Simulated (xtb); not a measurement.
**GFN1-xTB run of C2H7BBrSi− (SMILES [SiH3]/C=C/[BH2-]Br)**

Aim: the vertical ionisation energy of C2H7BBrSi− at GFN1-xTB, from 2 runs. 

The calculation is run with xtb 6.7.1.

5 further runs of the same task are left out: 5 set aside as unsound or not needed.

## 1. The molecule

C2H7BBrSi− has 12 atoms, charge -1, and is taken as a singlet. As SMILES, `[SiH3]/C=C/[BH2-]Br`. The coordinates come from a GFN2-xTB relaxation. This is one conformer, not always the lowest.

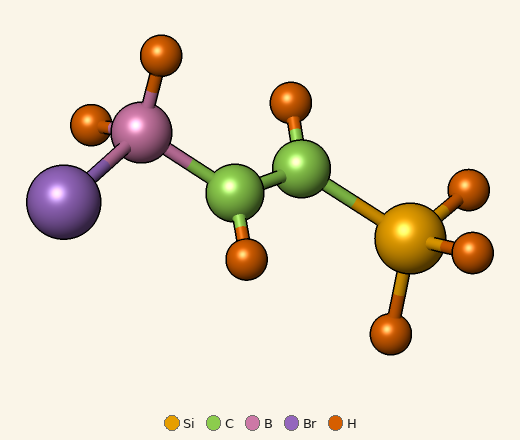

The structure, seen from a chosen angle (silicon amber, carbon green, boron pink, bromine purple, hydrogen orange).

## 2. Energy and gradient at GFN1-xTB

Contents of xcontrol:

```
$chrg -1
$spin 0
$end
```

Contents of in.coord:

```
$coord angs
    -1.3426600     0.5180100     1.7043600  Si
    -0.1393300    -0.3326600     0.5702500  C
     0.2802900     0.1409000    -0.6085300  C
     1.3181400    -0.5993300    -1.5781800  B
     1.5968900     0.5474400    -3.2464800  Br
    -0.8949300     1.8490100     2.1557000  H
    -2.6744800     0.7287100     1.1067000  H
    -1.5640900    -0.2791500     2.9276100  H
     0.2577500    -1.2951800     0.8888500  H
    -0.1271400     1.1072600    -0.9139300  H
     0.8895200    -1.6650800    -1.9527700  H
     2.4000400    -0.7199400    -1.0535800  H
$end
```

The run is started by

```
$ xtb --json --gfn 1 --grad -I xcontrol --parallel 1 -- in.coord > run.log 2> xtb.err
```

The log of the run:

```text
* xtb version 6.7.1
[...]
          :  # basis functions                  46          :
[...]
          :  # electrons                        30          :
[...]
          :  Hamiltonian                  GFN1-xTB          :
[...]
          :  net charge                         -1          :
          :  unpaired electrons                  0          :
[...]
   *** convergence criteria satisfied after 19 iterations ***
[...]
         ::                     SUMMARY                     ::
         :::::::::::::::::::::::::::::::::::::::::::::::::::::
         :: total energy             -15.359374675044 Eh    ::
         :: gradient norm              0.051264328563 Eh/a0 ::
         :: HOMO-LUMO gap              2.012193397868 eV    ::
         ::.................................................::
         :: SCC energy               -15.512847034272 Eh    ::
         :: -> electrostatic           0.105088794919 Eh    ::
         :: repulsion energy           0.158057003040 Eh    ::
         :: dispersion energy         -0.004584643811 Eh    ::
         :: halogen bond corr.         0.000000000000 Eh    ::
         :: add. restraining           0.000000000000 Eh    ::
         :: total charge              -1.000000000000 e     ::
         :::::::::::::::::::::::::::::::::::::::::::::::::::::
[...]
        15        2.0000           -0.1759916              -4.7890 (HOMO)
        16                         -0.1020448              -2.7768 (LUMO)
[...]
     #   Z sym  total        # sym  WBO       # sym  WBO       # sym  WBO
 ---------------------------------------------------------------------------
     1  14 Si   4.320 --     2 C    1.226     8 H    0.944     6 H    0.942
                             7 H    0.942     3 C    0.164
     2   6 C    3.980 --     3 C    1.712     1 Si   1.226     9 H    0.934
     3   6 C    3.872 --     2 C    1.712    10 H    0.968     4 B    0.965
                             1 Si   0.164
     4   5 B    3.713 --     3 C    0.965    11 H    0.920    12 H    0.919
                             5 Br   0.866
     5  35 Br   0.925 --     4 B    0.866
     6   1 H    0.988 --     1 Si   0.942
     7   1 H    0.988 --     1 Si   0.942
     8   1 H    0.986 --     1 Si   0.944
     9   1 H    1.012 --     2 C    0.934
    10   1 H    1.024 --     3 C    0.968
[...]
          | TOTAL ENERGY              -15.359374675044 Eh   |
          | GRADIENT NORM               0.051264328563 Eh/α |
          | HOMO-LUMO GAP               2.012193397868 eV   |
           -------------------------------------------------
[...]
```

Standard error:

```text
normal termination of xtb
```

Run time: 0.087 s. Hardware: 1 thread of Intel Xeon Platinum 8259CL at 2.50GHz (Skylake/Cascade Lake), shared host.

## 3. Doublet neutral C2H7BBrSi at the same level

Contents of coord:

```
$coord
     -2.537259678490      0.978897029817      3.220773617767  si
     -0.263295540944     -0.628636292618      1.077616322568  c
      0.529671335471      0.266262410960     -1.149955038619  c
      2.490923593914     -1.132569558272     -2.982327975362  b
      3.017684751154      1.034511669665     -6.134958069075  br
     -1.691172600711      3.494122501694      4.073682606856  h
     -5.054034725789      1.377062324276      2.091359902123  h
     -2.955701734266     -0.527517047689      5.532381099716  h
      0.487076908622     -2.447535482093      1.679683065874  h
     -0.240259779485      2.092418148753     -1.727077397079  h
      1.680949182377     -3.146545175592     -3.690200484385  h
      4.535418288147     -1.360489426163     -1.990977650383  h
$end
```

The run is started by

```
$ xtb coord --gfn 1 --json --chrg 0 -u 1 --grad --parallel 1 | tee xtb.out
```

The log of the run:

```text
* xtb version 6.7.1
[...]
          :  # basis functions                  46          :
[...]
          :  # electrons                        29          :
[...]
          :  Hamiltonian                  GFN1-xTB          :
[...]
          :  net charge                          0          :
          :  unpaired electrons                  1          :
[...]
   *** convergence criteria satisfied after 15 iterations ***
[...]
         ::                     SUMMARY                     ::
         :::::::::::::::::::::::::::::::::::::::::::::::::::::
         :: total energy             -15.048613847714 Eh    ::
         :: gradient norm              0.037968991399 Eh/a0 ::
         :: HOMO-LUMO gap              3.755657139274 eV    ::
         ::.................................................::
         :: SCC energy               -15.202086206939 Eh    ::
         :: -> electrostatic           0.004341129536 Eh    ::
         :: repulsion energy           0.158057003035 Eh    ::
         :: dispersion energy         -0.004584643811 Eh    ::
         :: halogen bond corr.         0.000000000000 Eh    ::
         :: add. restraining           0.000000000000 Eh    ::
         :: total charge               0.000000000001 e     ::
         :::::::::::::::::::::::::::::::::::::::::::::::::::::
[...]
        15        1.2797           -0.4245493             -11.5526 (HOMO)
        16                         -0.2865314              -7.7969 (LUMO)
[...]
     #   Z sym  total        # sym  WBO       # sym  WBO       # sym  WBO
 ---------------------------------------------------------------------------
     1  14 si   4.026 --     2 c    1.038     8 h    0.933     6 h    0.929
                             7 h    0.929     3 c    0.127
     2   6 c    3.863 --     3 c    1.740     1 si   1.038     9 h    0.932
     3   6 c    3.849 --     2 c    1.740    10 h    0.960     4 b    0.941
                             1 si   0.127
     4   5 b    3.485 --     3 c    0.941     5 br   0.888    11 h    0.811
                            12 h    0.808
     5  35 br   1.088 --     4 b    0.888
     6   1 h    0.983 --     1 si   0.929
     7   1 h    0.983 --     1 si   0.929
     8   1 h    0.984 --     1 si   0.933
     9   1 h    0.993 --     2 c    0.932
    10   1 h    0.998 --     3 c    0.960
[...]
          | TOTAL ENERGY              -15.048613847714 Eh   |
          | GRADIENT NORM               0.037968991399 Eh/α |
          | HOMO-LUMO GAP               3.755657139274 eV   |
           -------------------------------------------------
[...]
```

Standard error:

```text
normal termination of xtb
```

Wall time 0.083 s (1 thread of Intel Xeon Platinum 8259CL at 2.50GHz (Skylake/Cascade Lake), shared host).

## 4. What came out

At GFN1-xTB:

```
                                              quantity          value
                      singlet C2H7BBrSi−: total energy   -15.35937 Eh
                       singlet C2H7BBrSi−: HOMO energy       -4.79 eV
                       singlet C2H7BBrSi−: LUMO energy       -2.78 eV
                     singlet C2H7BBrSi−: HOMO–LUMO gap        2.01 eV
                 singlet C2H7BBrSi−: dispersion energy  -12.04 kJ/mol
          singlet C2H7BBrSi−: largest force on an atom     1.966 eV/Å
               doublet neutral C2H7BBrSi: total energy   -15.04861 Eh
              doublet neutral C2H7BBrSi: dipole moment         0.71 D
doublet neutral C2H7BBrSi: HOMO energy (partly filled)      -11.55 eV
                doublet neutral C2H7BBrSi: LUMO energy       -7.80 eV
          doublet neutral C2H7BBrSi: dispersion energy  -12.04 kJ/mol
   doublet neutral C2H7BBrSi: largest force on an atom     1.040 eV/Å
   vertical detachment energy (to the doublet neutral)       8.456 eV
```

The vertical ionisation energy comes to 8.46 eV (195 kcal/mol). The largest force (singlet C2H7BBrSi−) is 1.97 eV/Å: the shape isn't a stationary point for this species at this level. xTB total energies overstate such differences by several eV unless an empirical shift is taken off; none is applied here. Mulliken charges (singlet C2H7BBrSi−) run from -0.29 on Br5 to +0.08 on Si1.
